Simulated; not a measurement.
**CH4SiZn: molecular dynamics (part 2 of 2)**

CH4SiZn; RKS r2SCAN/6-31G*. The geometry comes from this level: PBE0-D4/def2-TZVP.

Geometry of the input (Å):
```
C  -0.9747  0.1430  -0.7362
Si 0.3775  0.4369  0.2657
Zn 1.5645  -2.1463  1.1498
H  -0.8758  -0.0179  -1.8035
H  -1.9666  -0.0146  -0.3285
H  0.2281  0.7670  1.7007
H  1.7082  0.7640  -0.2937
```

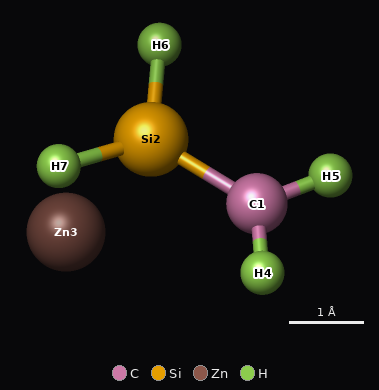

Fig. 1: The geometry at step 13 of the log (ball-and-stick view, seen at a tilt; atoms are numbered from 1 in the order of the input).

### Trajectory as extended XYZ, continued
```
7
Properties=species:S:1:pos:R:3:forces:R:3 step=5 time_fs=2.5 energy=-57385.44740 temperature=275.4
C    -0.9687    0.1225   -0.7389    0.2297   0.2614   0.2029
Si    0.3845    0.4371    0.2762    0.2302  -0.5061  -0.4239
Zn    1.5613   -2.1426    1.1465   -0.1012   0.1853  -0.0666
H    -0.9117   -0.0678   -1.7957    0.2076  -0.0595  -0.4503
H    -1.9639    0.0448   -0.3456   -0.5124  -0.1264   0.3220
H     0.2002    0.7720    1.6921    0.0108   0.1956   0.2672
H     1.7084    0.7479   -0.3293   -0.0648   0.0498   0.1485
7
Properties=species:S:1:pos:R:3:forces:R:3 step=6 time_fs=3.0 energy=-57385.44473 temperature=271.3
C    -0.9673    0.1186   -0.7394    0.1564   0.2713   0.2087
Si    0.3859    0.4370    0.2783    0.1847  -0.5356  -0.5267
Zn    1.5607   -2.1418    1.1459   -0.1008   0.1860  -0.0644
H    -0.9177   -0.0782   -1.7973    0.2331  -0.0463  -0.3794
H    -1.9669    0.0559   -0.3470   -0.4179  -0.1281   0.3046
H     0.1946    0.7743    1.6920    0.0212   0.2079   0.2751
H     1.7081    0.7451   -0.3358   -0.0769   0.0449   0.1821
7
Properties=species:S:1:pos:R:3:forces:R:3 step=7 time_fs=3.5 energy=-57385.44214 temperature=267.2
C    -0.9660    0.1147   -0.7398    0.0380   0.2739   0.1955
Si    0.3874    0.4369    0.2803    0.1360  -0.5616  -0.6073
Zn    1.5601   -2.1410    1.1452   -0.1005   0.1868  -0.0622
H    -0.9232   -0.0887   -1.7998    0.2534  -0.0259  -0.2704
H    -1.9710    0.0666   -0.3477   -0.2759  -0.1303   0.2649
H     0.1890    0.7770    1.6926    0.0331   0.2158   0.2670
H     1.7077    0.7424   -0.3418   -0.0841   0.0413   0.2124
7
Properties=species:S:1:pos:R:3:forces:R:3 step=8 time_fs=4.0 energy=-57385.43875 temperature=261.9
C    -0.9646    0.1108   -0.7401   -0.1099   0.2732   0.1688
Si    0.3889    0.4367    0.2823    0.0829  -0.5842  -0.6655
Zn    1.5594   -2.1403    1.1446   -0.1003   0.1879  -0.0599
H    -0.9281   -0.0993   -1.8029    0.2692   0.0001  -0.1350
H    -1.9757    0.0770   -0.3477   -0.1026  -0.1354   0.2094
H     0.1835    0.7803    1.6938    0.0465   0.2192   0.2434
H     1.7070    0.7398   -0.3472   -0.0858   0.0392   0.2388
7
Properties=species:S:1:pos:R:3:forces:R:3 step=9 time_fs=4.5 energy=-57385.43387 temperature=254.3
C    -0.9633    0.1071   -0.7405   -0.2691   0.2727   0.1352
Si    0.3904    0.4365    0.2842    0.0246  -0.6034  -0.7025
Zn    1.5587   -2.1395    1.1439   -0.1002   0.1891  -0.0577
H    -0.9324   -0.1099   -1.8064    0.2815   0.0296   0.0134
H    -1.9807    0.0871   -0.3472    0.0834  -0.1448   0.1452
H     0.1782    0.7841    1.6956    0.0615   0.2181   0.2054
H     1.7062    0.7373   -0.3521   -0.0816   0.0387   0.2610
7
Properties=species:S:1:pos:R:3:forces:R:3 step=10 time_fs=5.0 energy=-57385.42727 temperature=244.1
C    -0.9620    0.1033   -0.7408   -0.4220   0.2753   0.1020
Si    0.3919    0.4362    0.2860   -0.0395  -0.6197  -0.7205
Zn    1.5581   -2.1387    1.1433   -0.1002   0.1905  -0.0555
H    -0.9359   -0.1204   -1.8098    0.2908   0.0601   0.1607
H    -1.9854    0.0969   -0.3464    0.2646  -0.1589   0.0795
H     0.1730    0.7884    1.6978    0.0778   0.2130   0.1553
H     1.7051    0.7349   -0.3564   -0.0715   0.0397   0.2785
7
Properties=species:S:1:pos:R:3:forces:R:3 step=11 time_fs=5.5 energy=-57385.41929 temperature=231.9
C    -0.9608    0.0996   -0.7411   -0.5531   0.2830   0.0757
Si    0.3934    0.4359    0.2878   -0.1095  -0.6336  -0.7224
Zn    1.5574   -2.1379    1.1426   -0.1003   0.1921  -0.0532
H    -0.9388   -0.1308   -1.8128    0.2975   0.0891   0.2946
H    -1.9895    0.1063   -0.3454    0.4256  -0.1770   0.0183
H     0.1679    0.7932    1.7005    0.0953   0.2042   0.0957
H     1.7039    0.7326   -0.3601   -0.0555   0.0422   0.2913
7
Properties=species:S:1:pos:R:3:forces:R:3 step=12 time_fs=6.0 energy=-57385.41075 temperature=218.8
C    -0.9597    0.0960   -0.7414   -0.6504   0.2971   0.0623
Si    0.3949    0.4355    0.2895   -0.1849  -0.6457  -0.7119
Zn    1.5568   -2.1371    1.1419   -0.1005   0.1939  -0.0509
H    -0.9409   -0.1410   -1.8152    0.3020   0.1141   0.4049
H    -1.9926    0.1153   -0.3444    0.5546  -0.1980  -0.0336
H     0.1631    0.7985    1.7033    0.1133   0.1924   0.0298
H     1.7026    0.7304   -0.3630   -0.0340   0.0461   0.2993
7
Properties=species:S:1:pos:R:3:forces:R:3 step=13 time_fs=6.5 energy=-57385.40265 temperature=206.3
C    -0.9588    0.0925   -0.7416   -0.7055   0.3180   0.0660
Si    0.3964    0.4351    0.2912   -0.2650  -0.6564  -0.6924
Zn    1.5561   -2.1363    1.1413   -0.1008   0.1958  -0.0486
H    -0.9424   -0.1508   -1.8165    0.3043   0.1332   0.4839
H    -1.9944    0.1237   -0.3434    0.6432  -0.2202  -0.0727
H     0.1586    0.8042    1.7063    0.1315   0.1784  -0.0390
H     1.7011    0.7283   -0.3652   -0.0077   0.0511   0.3028
7
Properties=species:S:1:pos:R:3:forces:R:3 step=14 time_fs=7.0 energy=-57385.39592 temperature=196.0
C    -0.9580    0.0890   -0.7419   -0.7131   0.3456   0.0896
Si    0.3979    0.4346    0.2928   -0.3484  -0.6662  -0.6678
Zn    1.5554   -2.1355    1.1406   -0.1012   0.1979  -0.0463
H    -0.9431   -0.1604   -1.8167    0.3046   0.1447   0.5268
H    -1.9947    0.1317   -0.3426    0.6862  -0.2420  -0.0970
H     0.1544    0.8104    1.7091    0.1492   0.1629  -0.1074
H     1.6997    0.7263   -0.3667    0.0227   0.0571   0.3020
7
Properties=species:S:1:pos:R:3:forces:R:3 step=15 time_fs=7.5 energy=-57385.39117 temperature=188.7
C    -0.9573    0.0855   -0.7421   -0.6709   0.3793   0.1340
Si    0.3993    0.4340    0.2943   -0.4333  -0.6757  -0.6412
Zn    1.5547   -2.1347    1.1399   -0.1016   0.2001  -0.0440
H    -0.9431   -0.1696   -1.8157    0.3028   0.1476   0.5311
H    -1.9932    0.1391   -0.3420    0.6813  -0.2617  -0.1050
H     0.1505    0.8170    1.7117    0.1658   0.1467  -0.1724
H     1.6983    0.7245   -0.3674    0.0559   0.0637   0.2975
7
Properties=species:S:1:pos:R:3:forces:R:3 step=16 time_fs=8.0 energy=-57385.38853 temperature=184.6
C    -0.9567    0.0822   -0.7423   -0.5793   0.4181   0.1984
Si    0.4007    0.4334    0.2958   -0.5176  -0.6849  -0.6157
Zn    1.5541   -2.1338    1.1392   -0.1022   0.2024  -0.0416
H    -0.9423   -0.1785   -1.8134    0.2990   0.1411   0.4969
H    -1.9902    0.1458   -0.3417    0.6283  -0.2779  -0.0965
H     0.1471    0.8239    1.7139    0.1809   0.1305  -0.2312
H     1.6970    0.7228   -0.3675    0.0909   0.0706   0.2897
7
Properties=species:S:1:pos:R:3:forces:R:3 step=17 time_fs=8.5 energy=-57385.38762 temperature=183.1
C    -0.9563    0.0789   -0.7425   -0.4411   0.4607   0.2804
Si    0.4020    0.4327    0.2972   -0.5990  -0.6940  -0.5937
Zn    1.5534   -2.1330    1.1386   -0.1028   0.2048  -0.0392
H    -0.9408   -0.1870   -1.8099    0.2934   0.1254   0.4267
H    -1.9857    0.1519   -0.3416    0.5295  -0.2893  -0.0720
H     0.1440    0.8311    1.7155    0.1939   0.1150  -0.2817
H     1.6960    0.7213   -0.3668    0.1260   0.0774   0.2794
7
Properties=species:S:1:pos:R:3:forces:R:3 step=18 time_fs=9.0 energy=-57385.38774 temperature=183.2
C    -0.9560    0.0757   -0.7426   -0.2619   0.5054   0.3761
Si    0.4033    0.4320    0.2986   -0.6748  -0.7028  -0.5770
Zn    1.5527   -2.1321    1.1379   -0.1034   0.2072  -0.0368
H    -0.9387   -0.1953   -1.8053    0.2859   0.1011   0.3255
H    -1.9799    0.1573   -0.3417    0.3900  -0.2954  -0.0331
H     0.1415    0.8387    1.7164    0.2044   0.1008  -0.3219
H     1.6952    0.7199   -0.3655    0.1599   0.0837   0.2673
7
Properties=species:S:1:pos:R:3:forces:R:3 step=19 time_fs=9.5 energy=-57385.38802 temperature=183.7
C    -0.9557    0.0727   -0.7426   -0.0505   0.5502   0.4798
Si    0.4046    0.4312    0.2999   -0.7426  -0.7113  -0.5670
Zn    1.5520   -2.1313    1.1372   -0.1041   0.2096  -0.0343
H    -0.9358   -0.2033   -1.8000    0.2767   0.0696   0.2006
H    -1.9731    0.1620   -0.3419    0.2177  -0.2957   0.0175
H     0.1394    0.8464    1.7166    0.2119   0.0884  -0.3507
H     1.6949    0.7188   -0.3635    0.1909   0.0893   0.2541
7
Properties=species:S:1:pos:R:3:forces:R:3 step=20 time_fs=10.0 energy=-57385.38778 temperature=183.3
C    -0.9554    0.0697   -0.7426    0.1809   0.5932   0.5852
Si    0.4057    0.4303    0.3012   -0.7996  -0.7191  -0.5644
Zn    1.5513   -2.1304    1.1365   -0.1048   0.2120  -0.0319
H    -0.9323   -0.2111   -1.7942    0.2657   0.0331   0.0622
H    -1.9659    0.1660   -0.3420    0.0240  -0.2909   0.0754
H     0.1378    0.8544    1.7160    0.2164   0.0782  -0.3670
H     1.6950    0.7179   -0.3610    0.2175   0.0936   0.2406
```

### Results in brief

```tsv
quantity	value
outcome	finished
mean temperature over the second half	200 K
trajectory	20 steps, 10 fs
ensemble	nvt_nose_hoover
temperature in the input	300 K
time step	0.5 fs
potential energy (last step)	−57385.3878 eV
SCF solution under orbital rotations (last step)	stable
largest force (length of the vector) (last step)	1.215 eV/Å
dipole moment (last step)	0.43 D
hardware	2 threads of INTEL XEON PLATINUM @ 2.10GHz, 23 GiB of memory available, shared host
wall time	27 s (CPU time 50 s)
peak memory	0.15 GiB
```

So short a trajectory is not equilibrated. The mean temperature stays far from the 300 K of the thermostat over the second half: the run isn't equilibrated.

Hardware used: 2 threads of Intel Xeon Platinum 8581C. The machine was shared, and the program was a development build.
